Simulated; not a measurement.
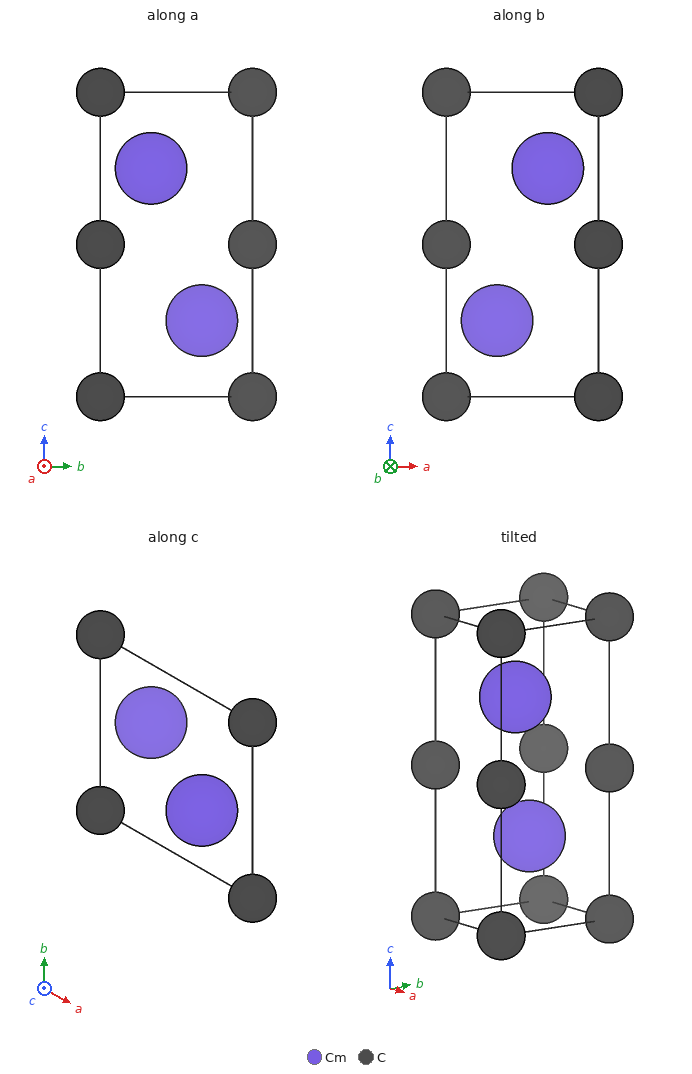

Shown here is a spheres-only view of the crystal, taken along the a axis, along the b axis, along the c axis and slightly off an axis. The conventional unit cell is drawn as a box.

Lattice parameters: a = 3.506 Å, b = 3.506 Å, c = 6.075 Å, α = 90.00°, β = 90.00°, γ = 120.00°.

Q: From the views, write a table of Wyckoff sites.

A: Space group P6_3/mmc (No. 194).
```csv
atom,site,x,y,z
Cm,2c,0.3333,0.6667,0.2500
C,2a,0.0000,0.0000,0.0000
```

The model was built from a structure type filled with these elements by a generator (whether the compound takes this form wasn't checked). Earlier steps of the study may have refined or changed the cell and positions. It was set up as input for a calculation with the program.

Timing: the PBE single point behind this (8 atoms in its input) was stopped at its time limit after 8.4 min of wall time on 2 threads (processor not recorded). The program was a development build.
